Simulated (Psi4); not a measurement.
## Geometry relaxation, with input and output: GaHClO (part 1 of 2)

The run: geometry relaxation of GaHClO, multiplicity 2. Method and program: PBE/def2-SVP, UKS (Psi4 1.11).

The atoms were displaced at random from an optimised geometry.

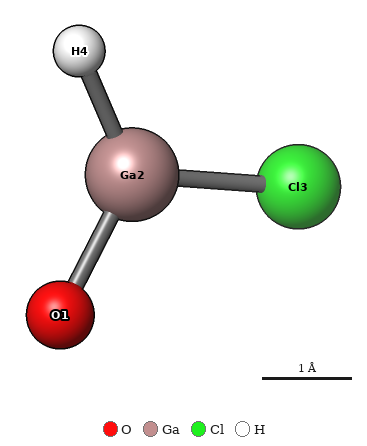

Fig. 1: The input geometry (ball-and-stick view, seen at a tilt; atoms are numbered from 1 in the order of the input). Sticks mark near contacts. Bond lengths as drawn: Cl–Ga 2.16 Å, Ga–H 1.62 Å and Ga–O 1.83 Å.

Results in brief:

| quantity | value |
| --- | --- |
| outcome | converged |
| total energy | −2459.855055 hartree |
| basis functions | 69 |
| ⟨S²⟩ | 0.754 |
| dipole moment | 1.78 D |
| hardware | 1 thread of AMD EPYC (Zen 5), 32 GiB of memory available, shared host |
| wall time | 1.8 min |
| peak memory | 0.74 GiB |

The input (clgaho_ase.py):
```python
import numpy as np
from ase.calculators.psi4 import Psi4
from ase.io import read
from ase.optimize import FIRE

atoms = read('clgaho.xyz')
calc = Psi4(atoms=atoms, method='pbe', basis='def2-SVP', memory='1600MB', num_threads=1, charge=0, multiplicity=2, label='psi4-calc', reference='uks')
atoms.calc = calc

opt = FIRE(atoms)
done = opt.run(fmax=0.05, steps=60)
print('converged:', done)
for s, p in zip(atoms.symbols, atoms.positions):
    print(f'{s:2s} {p[0]:12.6f} {p[1]:12.6f} {p[2]:12.6f}')
```

File clgaho.xyz:
```
4
ClGaHO
O     -1.806040    -0.075170    -0.138601
Ga     0.013109     0.109297    -0.059068
Cl     1.098930    -1.523202     0.844576
H      0.715756     1.502219    -0.491114
```

Command:
```bash
python clgaho_ase.py
```

Output:
```
gradient() will perform analytic gradient computation.

   => Loading Basis Set <=

    Name: DEF2-SVP
    Role: ORBITAL
    Keyword: BASIS

         ---------------------------------------------------------
                                   SCF
                              UKS Reference
                        1 Threads,   1525 MiB Core
         ---------------------------------------------------------

  ==> Geometry <==

    Molecular point group: c1
    Full point group: C1

    Geometry (in Angstrom), charge = 0, multiplicity = 2:

       Center              X                  Y                   Z               Mass
    ------------   -----------------  -----------------  -----------------  -----------------
         O           -1.863287310484     0.255579878628    -0.340651898328    15.994914619570
         GA          -0.079412406548     0.504675389484    -0.228468723499    68.925573500000
         CL           0.990957854784    -1.164026097803     0.626209670207    34.968852682000
         H            0.619162899639     1.817416798413    -0.696348929962     1.007825032230

  Running in c1 symmetry.

  Rotational constants: A =      0.54481  B =      0.11336  C =      0.09383 [cm^-1]
  Rotational constants: A =  16332.92622  B =   3398.29984  C =   2813.01704 [MHz]
  Nuclear repulsion =  238.197614663232343

  Charge       = 0
  Multiplicity = 2
  Electrons    = 57
  Nalpha       = 29
  Nbeta        = 28

  ==> Algorithm <==

  SCF Algorithm Type is DF.
  DIIS enabled.
  MOM disabled.
  Fractional occupation disabled.
  Guess Type is SAD.
  Energy threshold   = 1.00e-08
  Density threshold  = 1.00e-08
  Integral threshold = 1.00e-12

  ==> Primary Basis <==

  Basis Set: DEF2-SVP
    Blend: DEF2-SVP
    Number of shells: 29
    Number of basis functions: 69
    Number of Cartesian functions: 74
    Spherical Harmonics?: true
    Max angular momentum: 2

  ==> DFT Potential <==

   => LibXC <=

    Version 7.1.2

   => Composite Functional: PBE <=

    PBE GGA Exchange-Correlation Functional

    Deriv               =              1
    GGA                 =           TRUE
    Meta                =          FALSE

    Exchange Hybrid     =          FALSE
    MP2 Hybrid          =          FALSE

   => Exchange Functionals <=

    1.0000     XC_GGA_X_PBE

   => Correlation Functionals <=

    1.0000     XC_GGA_C_PBE

   => LibXC Density Thresholds  <==

    XC_GGA_C_PBE:  1.00E-12
    XC_GGA_X_PBE:  1.00E-15

   => Molecular Quadrature <=

    Radial Scheme          =       TREUTLER
    Pruning Scheme         =           NONE
    Nuclear Scheme         =       TREUTLER

    Blocking Scheme        =         OCTREE
    BS radius alpha        =              1
    Pruning alpha          =              1
    Radial Points          =             75
    Spherical Points       =            302
    Total Points           =          86622
    Total Blocks           =            734
    Max Points             =            255
    Max Functions          =             68
    Weights Tolerance      =       1.00E-15

   => Loading Basis Set <=

    Name: (DEF2-SVP AUX)
    Role: JKFIT
    Keyword: DF_BASIS_SCF

  ==> Integral Setup <==

  DFHelper Memory: AOs need 0.020 GiB; user supplied 0.991 GiB.
  SCF_SUBTYPE=INCORE selected. In-core MEM_DF algorithm will be used.
  Using in-core AOs.

  ==> MemDFJK: Density-Fitted J/K Matrices <==

    J tasked:                   Yes
    K tasked:                    No
    wK tasked:                   No
    Memory [MiB]:              1014
    Algorithm:                 Core
    Schwarz Cutoff:           1E-12
    Mask sparsity (%):       3.0666
    Fitting Condition:        1E-10

   => Auxiliary Basis Set <=

  Basis Set: (DEF2-SVP AUX)
    Blend: DEF2-UNIVERSAL-JKFIT
    Number of shells: 129
    Number of basis functions: 489
    Number of Cartesian functions: 639
    Spherical Harmonics?: true
    Max angular momentum: 5

  Cached 100.0% of DFT collocation blocks in 0.127 [GiB].

  Minimum eigenvalue in the overlap matrix is 2.8763156623E-02.
  Reciprocal condition number of the overlap matrix is 8.5143910614E-03.
    Using symmetric orthogonalization.

  ==> Pre-Iterations <==

  SCF Guess: Superposition of Atomic Densities via on-the-fly atomic UHF (no occupation information).

   -------------------------
    Irrep   Nso     Nmo
   -------------------------
     A         69      69
   -------------------------
    Total      69      69
   -------------------------

  ==> Iterations <==

                           Total Energy        Delta E     RMS |[F,P]|

   @DF-UKS iter SAD: -2456.52052341073841   -2.45652e+03   0.00000e+00
   @DF-UKS iter   1: -2457.38477158594469   -8.64248e-01   3.96567e-02 DIIS/ADIIS
   @DF-UKS iter   2: -2405.16902387310392    5.22157e+01   1.41577e-01 ADIIS
   @DF-UKS iter   3: -2454.45879600430635   -4.92898e+01   5.47319e-02 DIIS/ADIIS
   @DF-UKS iter   4: -2458.03217549787223   -3.57338e+00   3.02954e-02 DIIS/ADIIS
   @DF-UKS iter   5: -2459.49333085435637   -1.46116e+00   1.23922e-02 DIIS/ADIIS
   @DF-UKS iter   6: -2459.82451455569935   -3.31184e-01   3.30216e-03 DIIS/ADIIS
   @DF-UKS iter   7: -2459.83727634252773   -1.27618e-02   2.41651e-03 DIIS/ADIIS
   @DF-UKS iter   8: -2459.85452303198053   -1.72467e-02   3.93599e-04 DIIS/ADIIS
   @DF-UKS iter   9: -2459.85502183371955   -4.98802e-04   9.75358e-05 DIIS
   @DF-UKS iter  10: -2459.85505228680722   -3.04531e-05   2.52543e-05 DIIS
   @DF-UKS iter  11: -2459.85505519605522   -2.90925e-06   6.25425e-06 DIIS
   @DF-UKS iter  12: -2459.85505537201789   -1.75963e-07   2.94990e-06 DIIS
   @DF-UKS iter  13: -2459.85505539945598   -2.74381e-08   4.74118e-07 DIIS
   @DF-UKS iter  14: -2459.85505540017311   -7.17137e-10   1.39859e-07 DIIS
   @DF-UKS iter  15: -2459.85505540023269   -5.95719e-11   3.38914e-08 DIIS
   @DF-UKS iter  16: -2459.85505540024269   -1.00044e-11   1.36649e-08 DIIS
   @DF-UKS iter  17: -2459.85505540024315   -4.54747e-13   6.92503e-09 DIIS
  Energy and wave function converged.

  ==> Post-Iterations <==

   Electrons on quadrature grid:
      Nalpha   =   28.9999915547 ; deviation = -8.445e-06
      Nbeta    =   27.9999946406 ; deviation = -5.359e-06
      Ntotal   =   56.9999861952 ; deviation = -1.380e-05

   @Spin Contamination Metric:   3.961830427E-03
   @S^2 Expected:                7.500000000E-01
   @S^2 Observed:                7.539618304E-01
   @S   Expected:                5.000000000E-01
   @S   Observed:                5.000000000E-01

    Orbital Energies [Eh]
    ---------------------

    Alpha Occupied:

       1A   -370.944756     2A   -100.641489     3A    -45.364081
       4A    -40.221341     5A    -40.218449     6A    -40.217462
       7A    -18.817262     8A     -9.176510     9A     -7.005106
      10A     -6.998115    11A     -6.997211    12A     -5.314866
      13A     -3.647764    14A     -3.640910    15A     -3.637897
      16A     -0.876840    17A     -0.791142    18A     -0.777659
      19A     -0.776881    20A     -0.775192    21A     -0.759386
      22A     -0.725017    23A     -0.426150    24A     -0.362454
      25A     -0.327354    26A     -0.315557    27A     -0.302427
      28A     -0.282163    29A     -0.280727

    Alpha Virtual:

      30A     -0.075356    31A     -0.060285    32A      0.014611
      33A      0.073132    34A      0.096283    35A      0.194869
      36A      0.218611    37A      0.247530    38A      0.292965
      39A      0.345801    40A      0.382816    41A      0.400121
      42A      0.476090    43A      0.579317    44A      0.646362
      45A      0.718694    46A      0.727257    47A      0.752712
      48A      0.781093    49A      0.826768    50A      0.869600
      51A      0.908536    52A      0.941895    53A      0.953935
      54A      1.064219    55A      1.162868    56A      1.253476
      57A      1.466152    58A      1.548107    59A      1.686676
      60A      1.887811    61A      1.928463    62A      1.950392
      63A      2.032120    64A      2.302615    65A      2.477169
      66A      2.486660    67A      2.565132    68A      2.567777
      69A      2.959861

    Beta Occupied:

       1A   -370.944839     2A   -100.641237     3A    -45.363726
       4A    -40.221285     5A    -40.218129     6A    -40.217160
       7A    -18.795068     8A     -9.176274     9A     -7.004478
      10A     -6.997979    11A     -6.996980    12A     -5.314432
      13A     -3.647696    14A     -3.640383    15A     -3.637320
      16A     -0.833924    17A     -0.790535    18A     -0.777693
      19A     -0.776065    20A     -0.775182    21A     -0.747358
      22A     -0.721672    23A     -0.421345    24A     -0.334469
      25A     -0.312043    26A     -0.297774    27A     -0.276279
      28A     -0.263999

    Beta Virtual:

      29A     -0.226022    30A     -0.074308    31A     -0.055431
      32A      0.020631    33A      0.074026    34A      0.106676
      35A      0.196058    36A      0.217297    37A      0.251221
      38A      0.292110    39A      0.345888    40A      0.384703
      41A      0.401646    42A      0.481551    43A      0.582356
      44A      0.650735    45A      0.719572    46A      0.728074
      47A      0.754297    48A      0.790908    49A      0.831366
      50A      0.908288    51A      0.910128    52A      0.959279
      53A      0.969084    54A      1.102034    55A      1.171051
      56A      1.281657    57A      1.470331    58A      1.553785
      59A      1.690493    60A      1.891239    61A      1.927699
      62A      1.949386    63A      2.032528    64A      2.303912
      65A      2.553185    66A      2.576308    67A      2.581549
      68A      2.639168    69A      2.994193

    Final Occupation by Irrep:
              A
    DOCC [    28 ]
    SOCC [     1 ]
    NA   [    29 ]
    NB   [    28 ]

  @DF-UKS Final Energy: -2459.85505540024315

   => Energetics <=

    Nuclear Repulsion Energy =            238.1976146632323434
    One-Electron Energy =               -3896.9192325245408028
    Two-Electron Energy =                1310.4894128301875753
    DFT Exchange-Correlation Energy =    -111.6228503691220340
    Empirical Dispersion Energy =           0.0000000000000000
    VV10 Nonlocal Energy =                  0.0000000000000000
    Total Energy =                      -2459.8550554002431454

  UHF NO Occupations:
  HONO-2 :   27  A 1.9994168
  HONO-1 :   28  A 1.9990898
  HONO-0 :   29  A 1.0000000
  LUNO+0 :   30  A 0.0009102
  LUNO+1 :   31  A 0.0005832
  LUNO+2 :   32  A 0.0002906
  LUNO+3 :   33  A 0.0001903

Computation Completed

Properties will be evaluated at   0.000000,   0.000000,   0.000000 [a0]

Properties computed using the SCF density matrix

 Multipole Moments:

 ------------------------------------------------------------------------------------
     Multipole            Electronic (a.u.)      Nuclear  (a.u.)        Total (a.u.)
 ------------------------------------------------------------------------------------

 L = 1.  Multiply by 2.5417464519 to convert [e a0] to [Debye]
 Dipole X            :          0.2140540            0.1839901            0.3980441
 Dipole Y            :          1.0748552           -0.5318649            0.5429904
 Dipole Z            :         -0.4575083            0.2673393           -0.1901690
 Magnitude           :                                                    0.6996012

 ------------------------------------------------------------------------------------

	total time  =          3 seconds =       0.05 minutes

         ------------------------------------------------------------
                                   SCF GRAD
         ------------------------------------------------------------

  ==> Geometry <==

    Molecular point group: c1
    Full point group: C1

    Geometry (in Angstrom), charge = 0, multiplicity = 2:

       Center              X                  Y                   Z               Mass
    ------------   -----------------  -----------------  -----------------  -----------------
         O           -1.863287310484     0.255579878628    -0.340651898328    15.994914619570
         GA          -0.079412406548     0.504675389484    -0.228468723499    68.925573500000
         CL           0.990957854784    -1.164026097803     0.626209670207    34.968852682000
         H            0.619162899639     1.817416798413    -0.696348929962     1.007825032230

  Nuclear repulsion =  238.197614663232343

  ==> Basis Set <==
```
